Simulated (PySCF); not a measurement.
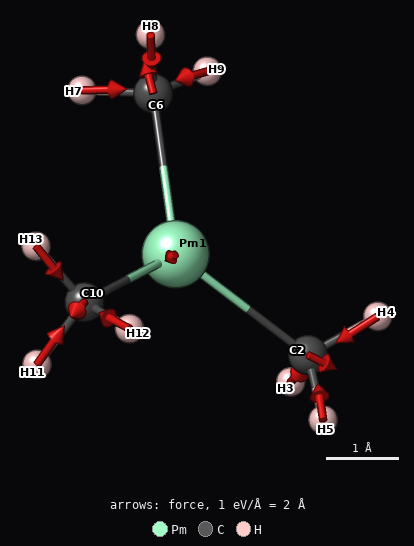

Starting geometry of C3H9Pm with the computed forces as red arrows. Style: ball-and-stick. Shown from a free direction.

The start is a saddle point found before, displaced along its imaginary mode.

Theory: RKS PBE0, Pm lcecp-1-SVP with ECP50, C def2-SVP, H def2-SVP; non-relativistic Hamiltonian with scalar-relativistic core potentials; density fitting in PySCF.

Input
```
mol = gto.M(atom='''
Pm    -0.00000    -0.00000    -0.03138
C      2.45252    -0.01877     0.10222
H      2.87490     0.37755    -0.86002
H      2.87631     0.64722     0.89670
H      2.91838    -1.02394     0.25000
C     -1.21001     2.13333     0.10222
H     -1.76441     2.30096    -0.86002
H     -1.99866     2.16735     0.89670
H     -0.57243     3.03936     0.25000
C     -1.24251    -2.11456     0.10222
H     -1.11048    -2.67851    -0.86002
H     -0.87765    -2.81456     0.89670
H     -2.34595    -2.01542     0.25000''',
    basis={'Pm': 'lcecp-1-SVP', 'C': 'def2-SVP', 'H': 'def2-SVP'},
    ecp={'Pm': 'lcecp-1-SVP'},
    charge=0, spin=0)
mf = dft.RKS(mol, xc='PBE0')
mf.grids.atom_grid = (50, 194)  # f atoms: at least (60, 302), unpruned
mf = mf.density_fit()  # Pm AutoAux, C def2-universal-JKFIT, H def2-universal-JKFIT
mf.conv_tol = 1e-08; mf.max_cycle = 55
mf.kernel(dm0)
# quasi-Newton relaxation in Cartesian coordinates to a largest gradient under 0.00045 Eh/bohr, steps kept in the point group
```

Command:
```bash
OMP_NUM_THREADS=2 python run.py
```

Question: Is this structure relaxed? If not, where do the atoms go?

Answer: It isn't relaxed: the largest force vector, on H atoms, is 0.36 eV/Å. The final displacements have little in common with the starting forces (cosine between the two patterns 0.21). Over 17 geometry steps the energy falls by 4.12 kcal/mol. The largest force component goes from 0.32 to 0.013 eV/Å. The atom that moves furthest after the best rigid fit is Pm1 (0.85 Å). By element the largest moves are Pm 0.85 Å, H 0.56 Å, C 0.22 Å. Among the contacts that change: Pm1–C10 2.456 → 2.423 Å, C10–H11 1.123 → 1.109 Å. Among the angles between lasting bonds that change: C2–Pm1–C6 119.7° → 106.7°, Pm1–C10–H11 109.0° → 114.6°, Pm1–C10–H12 114.3° → 110.5°.

The PySCF run behind this (13 atoms in its input) took 1.7 min on 2 threads of Arm Neoverse V1. The host was shared with other jobs, which can slow a run.
